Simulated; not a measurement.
**One shape, several levels: GaH2Cl (SMILES [H][Ga]([H])[Cl])**

Wanted: a comparison of 6 runs (B3LYP/STO-3G, BHLYP/STO-3G, PBE/STO-3G, UPBE0/STO-3G, r2SCAN/STO-3G, wB97X/STO-3G) of GaH2Cl. 

The calculation is run with an electronic-structure code.

77 further runs of the same task are left out: 31 that didn't finish, 46 set aside as unsound or not needed.

## 1. The structure to begin with

GaH2Cl has 4 atoms, charge 0, and is taken as a singlet. SMILES: `[H][Ga]([H])[Cl]`. The H2–Ga1 distance was set to 1.955 Å, away from the relaxed value.

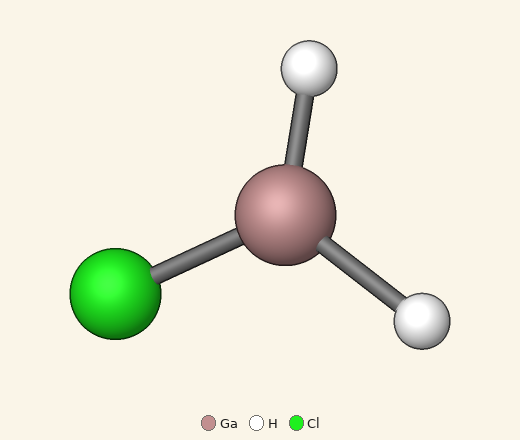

The structure, seen from a chosen angle (gallium pink, hydrogen white, chlorine green).

## 2. The energy at B3LYP/STO-3G (run 1)

Contents of molecule.yaml:

```yaml
crystal:
  periodic: [false, false, false]
  atoms:
    - {symbol: Ga, position_ang: [-0.333188, 0.095040, -0.003800]}
    - {symbol: H, position_ang: [1.622030, 0.103190, 0.012100]}
    - {symbol: H, position_ang: [-1.066318, 1.476700, -0.022770]}
    - {symbol: Cl, position_ang: [-1.395698, -1.679820, 0.004930]}
basis:
  gaussian:
    orbitals: STO-3G
accuracy: high
hamiltonian:
  xc: {name: B3LYP}
```

Command:

```bash
$ dft run molecule.yaml --threads 1 --pin off --max-ram 2610MiB --events-out events.jsonl --progress --plain --runs-dir runs
```

What it wrote:

```text
Warning: RAYON_NUM_THREADS=1 ignored (pool sized by the plan → 1); use --threads N
Functional definition: B3LYP
  name "B3LYP"
  parameter a0 = 0.2
  parameter ax = 0.72
  parameter ac = 0.81
  exchange = (1 - a0 - ax)*slater_x + ax*b88_x + a0*exact_x
  correlation = (1 - ac)*vwn_rpa_c + ac*lyp_c
430 factors; integrals over basis functions are off by at most 3.5e-8 eV
mean field evaluation 1: about -63623.8983 eV, gradient 3.1e2 eV
mean field evaluation 2: about -64058.3738 eV, gradient 8.6e1 eV
mean field evaluation 4: about -63671.8316 eV, gradient 3.2e2 eV
mean field evaluation 8: about -64102.7628 eV, gradient 1.1e2 eV
mean field evaluation 16: about -64163.4297 eV, gradient 6.9e1 eV
mean field evaluation 32: about -64180.0506 eV, gradient 1.7e0 eV
mean field evaluation 64: about -64170.8950 eV, gradient 5.1e1 eV
mean field -64180.11012935 eV, -2358.5755444126 hartree, gradient 2.5e-8 eV, S^2 0.000000; 6 other end points of the search recorded, 0 dependent functions left out
reference -64180.11015655 eV, -2358.5755454119 hartree; 25, 25 occupied and 4, 4 virtual orbitals, 430 factors
Total energy: -64180.11015655 eV, -2358.5755454119 hartree
```

Wall time 1.5 s (1 thread of AMD EPYC 9R45 (Zen 5), shared host); peak memory 0.12 GiB.

## 3. The energy at BHLYP/STO-3G (run 2)

Contents of job.yaml:

```yaml
crystal:
  periodic: [false, false, false]
  atoms:
    - {symbol: Ga, position_ang: [-0.333188, 0.095040, -0.003800]}
    - {symbol: H, position_ang: [1.622030, 0.103190, 0.012100]}
    - {symbol: H, position_ang: [-1.066318, 1.476700, -0.022770]}
    - {symbol: Cl, position_ang: [-1.395698, -1.679820, 0.004930]}
basis:
  gaussian:
    orbitals: STO-3G
hamiltonian:
  xc: {name: BHLYP}
accuracy: high
```

Command:

```bash
$ dft run job.yaml --threads 1 --pin off --max-ram 2610MiB --events-out events.jsonl --progress --plain --runs-dir runs
```

What it wrote:

```text
Warning: RAYON_NUM_THREADS=1 ignored (pool sized by the plan → 1); use --threads N
Functional definition: BHLYP
  name "BHLYP"
  parameter a = 0.5
  exchange = (1 - a)*b88_x + a*exact_x
  correlation = lyp_c
430 factors; integrals over basis functions are off by at most 3.5e-8 eV
mean field evaluation 1: about -63982.1347 eV, gradient 2.5e2 eV
mean field evaluation 2: about -64098.3523 eV, gradient 9.6e1 eV
mean field evaluation 4: about -64180.6489 eV, gradient 1.1e1 eV
mean field evaluation 8: about -64181.6604 eV, gradient 5.2e-1 eV
mean field evaluation 16: about -64181.6650 eV, gradient 4.5e-3 eV
mean field evaluation 32: about -64181.6650 eV, gradient 7.8e-5 eV
mean field evaluation 64: about -64180.9055 eV, gradient 7.3e0 eV
mean field -64181.66498546 eV, -2358.6326843207 hartree, gradient 6.2e-8 eV, S^2 0.000000; 6 other end points of the search recorded, 0 dependent functions left out
reference -64181.66500415 eV, -2358.6326850074 hartree; 25, 25 occupied and 4, 4 virtual orbitals, 430 factors
Total energy: -64181.66500415 eV, -2358.6326850074 hartree
```

Wall time 1.1 s (1 thread of AMD EPYC 9R45 (Zen 5), shared host); peak memory 0.12 GiB.

Runs 3 to 5 aren't shown in full; the table further down has their settings and results.

## 4. The energy at wB97X/STO-3G (run 6)

job.yaml: that of step 3 with these lines changed.

```diff
@@ -11,3 +11,3 @@
 hamiltonian:
-  xc: {name: BHLYP}
+  xc: {name: wB97X}
 accuracy: high
```

Command:

```bash
$ dft run job.yaml --threads 1 --pin off --max-ram 2610MiB --events-out events.jsonl --progress --plain --runs-dir runs
```

What it wrote, cut to the lines that bear on the results:

```text
Warning: RAYON_NUM_THREADS=1 ignored (pool sized by the plan → 1); use --threads N
Functional definition: wB97X
  name "wB97X"
[...]
      + exact_x_lr(omega)
[...]
      + integral(e_c_pw_opposite_spin*poly(b97_u_opposite, 1, cos1, cos2, cos3, cos4))
430 factors; integrals over basis functions are off by at most 3.5e-8 eV
131 factors; integrals over basis functions are off by at most 1.2e-9 eV
[...]
mean field -64182.08570201 eV, -2358.6481453687 hartree, gradient 1.7e-8 eV, S^2 0.000000; 6 other end points of the search recorded, 0 dependent functions left out
reference -64182.08570039 eV, -2358.6481453090 hartree; 25, 25 occupied and 4, 4 virtual orbitals, 430 factors
Total energy: -64182.08570039 eV, -2358.6481453090 hartree
```

Run time: 9.6 s. Hardware: 1 thread of AMD EPYC 9R45 (Zen 5), shared host; peak memory 0.27 GiB.

## 5. All runs side by side

| run | level | energy (Eh) | wall time |
| --- | --- | --- | --- |
| 1 | B3LYP/STO-3G | -2358.575545 | 1.5 s |
| 2 | BHLYP/STO-3G | -2358.632685 | 1.1 s |
| 3 | PBE/STO-3G | -2358.046360 | 1.3 s |
| 4 | UPBE0/STO-3G | -2358.251300 | 3.9 s |
| 5 | r2SCAN/STO-3G | -2358.660747 | 3.3 s |
| 6 | wB97X/STO-3G | -2358.648145 | 9.6 s |

## 6. What came out

```
           quantity           value
run 6: total energy  -2358.64815 Eh
```

Totals of different functionals can't be ranked against each other. In runs 1, 2, 3, 4, 5, 6 the basis is minimal, so the values are rough. Spin contamination of the reference: run 4 ⟨S²⟩ = 0.55. All runs together took 21 s, the longest 9.6 s.
